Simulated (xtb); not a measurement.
# Geometry relaxation of C$_{6}$H$_{3}$B (part 1 of 4)

The run: geometry relaxation of C$_{6}$H$_{3}$B, SMILES C#CB(C#C)C#C. Method and program: GFN1-xTB (xtb 6.7.1).

The geometry comes from this level: PBE0-D4/def2-TZVP.

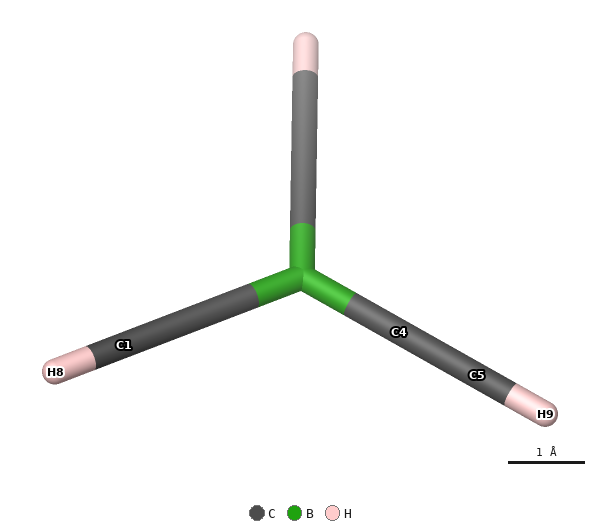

*The structure as given in the input (stick view, seen at an oblique angle; atoms are numbered from 1 in the order of the input).*

Bond lengths as drawn: B–C 1.51 Å, C–C 1.21 Å and C–H 1.07 Å.

**Input (struc.xyz)**
```
10

C      0.128800    -2.602700     0.802200
C      0.074900    -1.450500     0.446400
B      0.007900    -0.005400     0.000100
C     -1.278800     0.776700     0.156900
C     -2.304500     1.400800     0.282000
C      1.228000     0.657800    -0.602800
C      2.200900     1.186700    -1.083300
H      0.176200    -3.620000     1.116500
H     -3.210100     1.951700     0.392500
H      3.059900     1.653700    -1.507500
```

Machine: 1 thread of Intel Xeon (Granite Rapids), 16 GiB of memory available, shared host.

Launch command:
```bash
xtb struc.xyz --ohess vtight --gfn 1 --parallel 1 | tee run.log
```

**Output**
```
* xtb version 6.7.1
   ID    Z sym.   atoms
    1    6 C      1, 2, 4-7
    2    5 B      3
    3    1 H      8-10

           -------------------------------------------------
          |                Calculation Setup                |
           -------------------------------------------------

          program call               : xtb struc.xyz --ohess vtight --gfn 1 --parallel 1
          coordinate file            : struc.xyz
          omp threads                :                     1

           -------------------------------------------------
          |                 G F N 1 - x T B                 |
           -------------------------------------------------

      * Hamiltonian:
        H0-scaling (s, p, d)           1.850000    2.250000    2.000000
        zeta-weighting                 0.000000
      * Dispersion:
        s8                             2.400000
        a1                             0.630000
        a2                             5.000000
        s9                             0.000000
      * Repulsion:
        kExp                           1.500000
        rExp                           1.000000
      * Coulomb:
        alpha                          2.000000
        third order                    atomic
        anisotropic                    false
      * Halogen bond correction:
        rad-scale                      1.300000
        damping                        0.440000

          ...................................................
          :                      SETUP                      :
          :.................................................:
          :  # basis functions                  34          :
          :  # atomic orbitals                  34          :
          :  # shells                           20          :
          :  # electrons                        30          :
          :  # halogen bonds                     0          :
          :  max. iterations                   250          :
          :  Hamiltonian                  GFN1-xTB          :
          :  restarted?                      false          :
          :  GBSA solvation                  false          :
          :  PC potential                    false          :
          :  electronic temp.          300.0000000     K    :
          :  accuracy                    1.0000000          :
          :  -> integral cutoff          0.2500000E+02      :
          :  -> integral neglect         0.1000000E-07      :
          :  -> SCF convergence          0.1000000E-05 Eh   :
          :  -> wf. convergence          0.2000000E-04 e    :
          :  Broyden damping             0.4000000          :
          :  net charge                          0          :
          :  unpaired electrons                  0          :
          ...................................................

 iter      E             dE          RMSdq      gap      omega  full diag
   1    -15.9389436 -0.159389E+02  0.107E+01    3.72       0.0  T
   2    -15.9447382 -0.579463E-02  0.644E+00    3.61       1.0  T
   3    -15.9379922  0.674606E-02  0.119E+00    3.53       1.0  T
   4    -15.9462459 -0.825374E-02  0.284E-01    3.52       1.0  T
   5    -15.9464362 -0.190319E-03  0.517E-02    3.56       1.0  T
   6    -15.9464489 -0.126626E-04  0.284E-02    3.56       1.1  T
   7    -15.9464542 -0.529909E-05  0.340E-04    3.55      93.0  T
   8    -15.9464542 -0.735387E-09  0.767E-05    3.55     412.2  T
   9    -15.9464542 -0.970068E-11  0.597E-06    3.55    5296.3  T

   *** convergence criteria satisfied after 9 iterations ***

         #    Occupation            Energy/Eh            Energy/eV
      -------------------------------------------------------------
         1        2.0000           -0.6327579             -17.2182
       ...           ...                  ...                  ...
         9        2.0000           -0.5078862             -13.8203
        10        2.0000           -0.4857976             -13.2192
        11        2.0000           -0.4620102             -12.5719
        12        2.0000           -0.4620056             -12.5718
        13        2.0000           -0.4561812             -12.4133
        14        2.0000           -0.4531961             -12.3321
        15        2.0000           -0.4531863             -12.3318 (HOMO)
        16                         -0.3227676              -8.7830 (LUMO)
        17                         -0.2110587              -5.7432
        18                         -0.2110226              -5.7422
        19                         -0.1958081              -5.3282
        20                         -0.1957906              -5.3277
       ...                                ...                  ...
        34                          1.3927840              37.8996
      -------------------------------------------------------------
                  HL-Gap            0.1304187 Eh            3.5489 eV
             Fermi-level           -0.3879769 Eh          -10.5574 eV

 SCC (total)                   0 d,  0 h,  0 min,  0.005 sec
 SCC setup                      ...        0 min,  0.000 sec (  1.071%)
 Dispersion                     ...        0 min,  0.000 sec (  0.482%)
 classical contributions        ...        0 min,  0.000 sec (  0.196%)
 integral evaluation            ...        0 min,  0.001 sec ( 24.417%)
 iterations                     ...        0 min,  0.001 sec ( 27.693%)
 molecular gradient             ...        0 min,  0.002 sec ( 44.608%)
 printout                       ...        0 min,  0.000 sec (  1.441%)

         :::::::::::::::::::::::::::::::::::::::::::::::::::::
         ::                     SUMMARY                     ::
         :::::::::::::::::::::::::::::::::::::::::::::::::::::
         :: total energy             -15.511390125025 Eh    ::
         :: gradient norm              0.009360831841 Eh/a0 ::
         :: HOMO-LUMO gap              3.548873613256 eV    ::
         ::.................................................::
         :: SCC energy               -15.946454195653 Eh    ::
         :: -> electrostatic           0.002583448294 Eh    ::
         :: repulsion energy           0.438709665894 Eh    ::
         :: dispersion energy         -0.003645595266 Eh    ::
         :: halogen bond corr.         0.000000000000 Eh    ::
         :: add. restraining           0.000000000000 Eh    ::
         :: total charge               0.000000000000 e     ::
         :::::::::::::::::::::::::::::::::::::::::::::::::::::

      -----------------------------------------------------------
     |                   =====================                   |
     |                        A N C O P T                        |
     |                   =====================                   |
     |               Approximate Normal Coordinate               |
     |                Rational Function Optimizer                |
      -----------------------------------------------------------
      -----------------------------------------------------------
     |                   =====================                   |
     |                        A N C O P T                        |
     |                   =====================                   |
     |               Approximate Normal Coordinate               |
     |                Rational Function Optimizer                |
      -----------------------------------------------------------

          ...................................................
          :                      SETUP                      :
          :.................................................:
          :   optimization level         verytight          :
          :   max. optcycles                   200          :
          :   ANC micro-cycles                  20          :
          :   degrees of freedom                24          :
          :.................................................:
          :   RF solver                   davidson          :
          :   write xtbopt.log                true          :
          :   linear?                        false          :
          :   energy convergence         0.1000000E-06 Eh   :
          :   grad. convergence          0.2000000E-03 Eh/α :
          :   maxmium RF displ.          1.0000000          :
          :   Hlow (freq-cutoff)         0.1000000E-01      :
          :   Hmax (freq-cutoff)         5.0000000          :
          :   S6 in model hess.         20.0000000          :
          ...................................................

generating ANC from exact Hessian ...
Using Lindh-Hessian (1995)
 Shifting diagonal of input Hessian by    9.8581842879901359E-003
 Lowest  eigenvalues of input Hessian
    0.000000    0.000000    0.000000    0.000000    0.000000    0.000000
    0.010000    0.010113    0.010217    0.010513    0.010694    0.010788
    0.012314    0.028860    0.054806    0.110611    0.119073    0.143636
 Highest eigenvalues
    0.738831    1.021165    1.049588    2.371807    2.438627    2.440131

........................................................................
.............................. CYCLE    1 ..............................
........................................................................

 iter      E             dE          RMSdq      gap      omega  full diag
   1    -15.9464542 -0.159465E+02  0.368E-07    3.55       0.0  T
   2    -15.9464542 -0.230926E-13  0.941E-08    3.55  100000.0  T
   3    -15.9464542  0.603961E-13  0.666E-08    3.55  100000.0  T
     SCC iter.                  ...        0 min,  0.000 sec
     gradient                   ...        0 min,  0.002 sec
 * total energy  :   -15.5113901 Eh     change       -0.1261213E-12 Eh
   gradient norm :     0.0093608 Eh/α   predicted     0.0000000E+00 (-100.00%)
   displ. norm   :     0.0244460 α      lambda       -0.1420957E-03
   maximum displ.:     0.0220785 α      in ANC's #10, #19, #22, ...

........................................................................
.............................. CYCLE    2 ..............................
........................................................................

 iter      E             dE          RMSdq      gap      omega  full diag
   1    -15.9509122 -0.159509E+02  0.925E-03    3.55       0.0  T
   2    -15.9509122 -0.357207E-07  0.585E-03    3.55       5.4  T
   3    -15.9509122  0.387730E-07  0.236E-03    3.55      13.4  T
   4    -15.9509122 -0.478087E-07  0.429E-04    3.55      73.7  T
   5    -15.9509122 -0.165894E-09  0.504E-05    3.55     627.5  T
   6    -15.9509122 -0.814637E-11  0.261E-06    3.55   12108.9  T
     SCC iter.                  ...        0 min,  0.001 sec
     gradient                   ...        0 min,  0.002 sec
 * total energy  :   -15.5114743 Eh     change       -0.8418631E-04 Eh
   gradient norm :     0.0027883 Eh/α   predicted    -0.7109140E-04 ( -15.55%)
   displ. norm   :     0.0053958 α      lambda       -0.7504398E-05
   maximum displ.:     0.0046572 α      in ANC's #10, #19, #22, ...

........................................................................
.............................. CYCLE    3 ..............................
........................................................................

 iter      E             dE          RMSdq      gap      omega  full diag
   1    -15.9512749 -0.159513E+02  0.262E-03    3.55       0.0  T
   2    -15.9512749 -0.707277E-08  0.153E-03    3.55      20.6  T
   3    -15.9512749  0.203871E-08  0.648E-04    3.55      48.8  T
   4    -15.9512749 -0.330034E-08  0.230E-04    3.55     137.4  T
   5    -15.9512749 -0.461746E-10  0.262E-05    3.55    1205.4  T
   6    -15.9512749 -0.222578E-11  0.364E-06    3.55    8695.4  T
     SCC iter.                  ...        0 min,  0.001 sec
     gradient                   ...        0 min,  0.002 sec
 * total energy  :   -15.5114778 Eh     change       -0.3528599E-05 Eh
   gradient norm :     0.0003123 Eh/α   predicted    -0.3751019E-05 (   6.30%)
   displ. norm   :     0.0079658 α      lambda       -0.4207115E-06
   maximum displ.:     0.0062514 α      in ANC's #3, #6, #8, ...

........................................................................
.............................. CYCLE    4 ..............................
........................................................................

 iter      E             dE          RMSdq      gap      omega  full diag
   1    -15.9514357 -0.159514E+02  0.385E-04    3.55       0.0  T
   2    -15.9514357 -0.743817E-09  0.186E-04    3.55     169.7  T
   3    -15.9514357 -0.275779E-10  0.910E-05    3.55     347.4  T
     SCC iter.                  ...        0 min,  0.000 sec
     gradient                   ...        0 min,  0.002 sec
 * total energy  :   -15.5114763 Eh     change        0.1493625E-05 Eh
   gradient norm :     0.0005921 Eh/α   predicted    -0.2096607E-06 (-114.04%)
   displ. norm   :     0.0068496 α      lambda       -0.2119942E-05
   maximum displ.:     0.0045257 α      in ANC's #3, #6, #4, ...

........................................................................
.............................. CYCLE    5 ..............................
........................................................................

 iter      E             dE          RMSdq      gap      omega  full diag
   1    -15.9514303 -0.159514E+02  0.215E-04    3.55       0.0  T
   2    -15.9514303 -0.392960E-09  0.121E-04    3.55     261.0  T
   3    -15.9514303 -0.212932E-10  0.447E-05    3.55     707.9  T
     SCC iter.                  ...        0 min,  0.000 sec
     gradient                   ...        0 min,  0.002 sec
 * total energy  :   -15.5114778 Eh     change       -0.1459090E-05 Eh
   gradient norm :     0.0002576 Eh/α   predicted    -0.1060505E-05 ( -27.32%)
   displ. norm   :     0.0126151 α      lambda       -0.8581418E-06
   maximum displ.:     0.0073882 α      in ANC's #4, #6, #3, ...
```

The xtb run behind this (10 atoms in its input) needed 0.34 s on one thread of Intel Xeon 6975P-C (Granite Rapids). The machine was shared with other jobs.
